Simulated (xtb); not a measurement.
# Frequency calculation, with input and output: BSiNH$_{5}$OF (part 1 of 2)

System: BSiNH$_{5}$OF, SMILES NBO[SiH2]F.
Method: GFN2-xTB (xtb 6.7.1 later snapshot).

The geometry was optimised with GFN2-xTB.

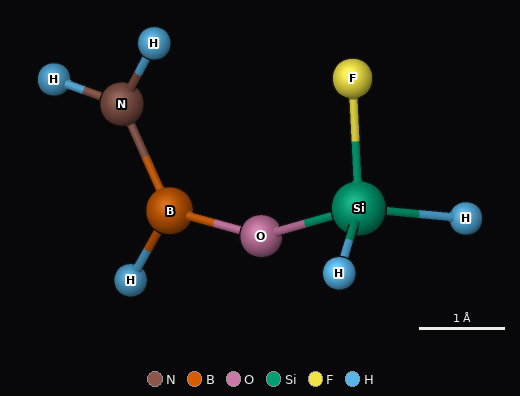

**Figure 1.** The input geometry (ball-and-stick view, seen at a tilt). Bond lengths as drawn: B–H 1.17 Å, B–N 1.39 Å, B–O 1.35 Å, F–Si 1.62 Å, H–N 1.00 to 1.01 Å, H–Si 1.45 Å and O–Si 1.59 Å.

Input (mol.xyz)
```
10
BFH5NOSi
N     -1.677332    -0.557976     0.382293
B     -0.431919    -1.166286     0.275415
O      0.659973    -0.436620    -0.034315
Si     1.423033     0.911422    -0.395520
F      0.387025     2.149036    -0.498973
H     -2.529297    -1.038200     0.607428
H     -1.799407     0.429814     0.232460
H     -0.311848    -2.320474     0.452572
H      2.301587     1.253601     0.708545
H      1.978186     0.775682    -1.729894
```

File xtb.inp
```
$symmetry
   desy=0.01
$end
```

Run on 1 thread of Arm Neoverse V1, 24 GiB of memory available, shared host.

Command:
```bash
xtb -I xtb.inp --hess --chrg 0 -- mol.xyz > mol.out
```

The program's output
```
* xtb version 6.7.1
   ID    Z sym.   atoms
    1    7 N      1
    2    5 B      2
    3    8 O      3
    4   14 Si     4
    5    9 F      5
    6    1 H      6-10

           -------------------------------------------------
          |                Calculation Setup                |
           -------------------------------------------------

          program call               : xtb -I xtb.inp --hess --chrg 0 -- mol.xyz
          coordinate file            : mol.xyz
          omp threads                :                     1

           -------------------------------------------------
          |                 G F N 2 - x T B                 |
           -------------------------------------------------

      * Hamiltonian:
        H0-scaling (s, p, d)           1.850000    2.230000    2.230000
        zeta-weighting                 0.500000
      * Dispersion:
        s8                             2.700000
        a1                             0.520000
        a2                             5.000000
        s9                             5.000000
      * Repulsion:
        kExp                           1.500000    1.000000
        rExp                           1.000000
      * Coulomb:
        alpha                          2.000000
        third order                    shell-resolved
        anisotropic                    true
        a3                             3.000000
        a5                             4.000000
        cn-shift                       1.200000
        cn-exp                         4.000000
        max-rad                        5.000000

          ...................................................
          :                      SETUP                      :
          :.................................................:
          :  # basis functions                  31          :
          :  # atomic orbitals                  30          :
          :  # shells                           16          :
          :  # electrons                        30          :
          :  max. iterations                   250          :
          :  Hamiltonian                  GFN2-xTB          :
          :  restarted?                      false          :
          :  GBSA solvation                  false          :
          :  PC potential                    false          :
          :  electronic temp.          300.0000000     K    :
          :  accuracy                    1.0000000          :
          :  -> integral cutoff          0.2500000E+02      :
          :  -> integral neglect         0.1000000E-07      :
          :  -> SCF convergence          0.1000000E-05 Eh   :
          :  -> wf. convergence          0.1000000E-03 e    :
          :  Broyden damping             0.4000000          :
          :  net charge                          0          :
          :  unpaired electrons                  0          :
          ...................................................

 iter      E             dE          RMSdq      gap      omega  full diag
   1    -17.4325445 -0.174325E+02  0.921E+00    6.07       0.0  T
   2    -17.5588853 -0.126341E+00  0.557E+00    5.75       1.0  T
   3    -17.5648221 -0.593688E-02  0.230E+00    6.60       1.0  T
   4    -17.5704322 -0.561010E-02  0.119E+00    6.20       1.0  T
   5    -17.5717673 -0.133504E-02  0.413E-01    6.35       1.0  T
   6    -17.5722689 -0.501625E-03  0.199E-01    6.32       1.0  T
   7    -17.5723065 -0.375725E-04  0.738E-02    6.32       1.0  T
   8    -17.5723074 -0.974892E-06  0.405E-02    6.33       1.0  T
   9    -17.5723135 -0.610192E-05  0.124E-02    6.32       2.5  T
  10    -17.5723140 -0.444425E-06  0.298E-03    6.32      10.6  T
  11    -17.5723140 -0.319682E-07  0.222E-03    6.32      14.3  T
  12    -17.5723140 -0.130584E-07  0.390E-04    6.32      81.0  T
  13    -17.5723140 -0.799819E-09  0.100E-04    6.32     314.7  T

   *** convergence criteria satisfied after 13 iterations ***

         #    Occupation            Energy/Eh            Energy/eV
      -------------------------------------------------------------
         1        2.0000           -0.8401656             -22.8621
       ...           ...                  ...                  ...
         9        2.0000           -0.4995220             -13.5927
        10        2.0000           -0.4925246             -13.4023
        11        2.0000           -0.4856810             -13.2161
        12        2.0000           -0.4634263             -12.6105
        13        2.0000           -0.4276324             -11.6365
        14        2.0000           -0.4186011             -11.3907
        15        2.0000           -0.4062420             -11.0544 (HOMO)
        16                         -0.1738796              -4.7315 (LUMO)
        17                         -0.1717732              -4.6742
        18                         -0.1536948              -4.1822
        19                         -0.0876964              -2.3863
        20                          0.0236490               0.6435
       ...                                ...                  ...
        30                          0.9504490              25.8630
      -------------------------------------------------------------
                  HL-Gap            0.2323623 Eh            6.3229 eV
             Fermi-level           -0.2900608 Eh           -7.8930 eV

 SCC (total)                   0 d,  0 h,  0 min,  0.005 sec
 SCC setup                      ...        0 min,  0.000 sec (  1.613%)
 Dispersion                     ...        0 min,  0.000 sec (  0.870%)
 classical contributions        ...        0 min,  0.000 sec (  0.165%)
 integral evaluation            ...        0 min,  0.001 sec ( 12.147%)
 iterations                     ...        0 min,  0.003 sec ( 58.750%)
 molecular gradient             ...        0 min,  0.001 sec ( 24.448%)
 printout                       ...        0 min,  0.000 sec (  1.695%)

         :::::::::::::::::::::::::::::::::::::::::::::::::::::
         ::                     SUMMARY                     ::
         :::::::::::::::::::::::::::::::::::::::::::::::::::::
         :: total energy             -17.435796775190 Eh    ::
         :: gradient norm              0.000024881177 Eh/a0 ::
         :: HOMO-LUMO gap              6.322900770411 eV    ::
         ::.................................................::
         :: SCC energy               -17.572310026375 Eh    ::
         :: -> isotropic ES            0.077897170771 Eh    ::
         :: -> anisotropic ES          0.002809171784 Eh    ::
         :: -> anisotropic XC          0.000047953788 Eh    ::
         :: -> dispersion             -0.005050227220 Eh    ::
         :: repulsion energy           0.136513251185 Eh    ::
         :: add. restraining           0.000000000000 Eh    ::
         :: total charge              -0.000000000000 e     ::
         :::::::::::::::::::::::::::::::::::::::::::::::::::::

           -------------------------------------------------
          |                Numerical Hessian                |
           -------------------------------------------------
step length          :   0.00500
SCC accuracy         :   0.30000
Hessian scale factor :   1.00000
frozen atoms in %    :   0.00000    0
RMS gradient         :   0.00002
estimated CPU  time      0.00 min

writing file <hessian>, containing the non-mass-weighted Hessian matrix in atomic units (Eₕ/Bohr²).

 projected vibrational frequencies (cm⁻¹)
eigval :       -0.00    -0.00     0.00     0.00     0.00     0.00
eigval :       35.95    63.13   130.84   243.77   434.22   510.23
eigval :      552.02   590.87   605.80   684.80   742.08   772.51
eigval :      797.17   816.55   891.08  1071.19  1241.03  1360.81
eigval :     1524.26  2337.57  2360.92  2598.94  3495.08  3553.74
           -------------------------------------------------
          |                Property Printout                |
           -------------------------------------------------

    * Orbital Energies and Occupations

         #    Occupation            Energy/Eh            Energy/eV
      -------------------------------------------------------------
         1        2.0000           -0.8401651             -22.8621
       ...           ...                  ...                  ...
         3        2.0000           -0.6315542             -17.1855
         4        2.0000           -0.6030560             -16.4100
         5        2.0000           -0.5445640             -14.8183
         6        2.0000           -0.5303897             -14.4326
         7        2.0000           -0.5122886             -13.9401
         8        2.0000           -0.5081386             -13.8272
         9        2.0000           -0.4995216             -13.5927
        10        2.0000           -0.4925244             -13.4023
        11        2.0000           -0.4856808             -13.2160
        12        2.0000           -0.4634264             -12.6105
        13        2.0000           -0.4276326             -11.6365
        14        2.0000           -0.4186012             -11.3907
        15        2.0000           -0.4062425             -11.0544 (HOMO)
        16                         -0.1738799              -4.7315 (LUMO)
        17                         -0.1717729              -4.6742
        18                         -0.1536943              -4.1822
        19                         -0.0876960              -2.3863
        20                          0.0236493               0.6435
        21                          0.0429487               1.1687
        22                          0.0651890               1.7739
        23                          0.1966867               5.3521
        24                          0.2718898               7.3985
        25                          0.4126125              11.2278
        26                          0.5033035              13.6956
       ...                                ...                  ...
        30                          0.9504494              25.8630
      -------------------------------------------------------------
                  HL-Gap            0.2323627 Eh            6.3229 eV
             Fermi-level           -0.2900612 Eh           -7.8930 eV

     #   Z          covCN         q      C6AA      α(0)
     1   7          2.561    -0.351    29.055     8.005
     2   5          2.588     0.351    16.928     7.000
     3   8          1.558    -0.384    20.601     6.124
     4  14          3.340     0.578   111.514    21.143
     5   9          0.705    -0.293    12.259     4.134
     6   1          0.861     0.166     1.298     1.784
     7   1          0.860     0.174     1.246     1.748
     8   1          0.938    -0.106     5.782     3.760
     9   1          0.921    -0.068     4.550     3.336
    10   1          0.921    -0.067     4.544     3.334

 Mol. C6AA /au·bohr⁶  :       1333.744001
 Mol. C8AA /au·bohr⁸  :      41429.794664
 Mol. α(0) /au        :         60.367745

Wiberg/Mayer (AO) data.
largest (>0.10) Wiberg bond orders for each atom
```

The xtb run behind this (10 atoms in its input) took 0.25 s on one thread of Arm Neoverse V1. The machine was shared with other jobs.
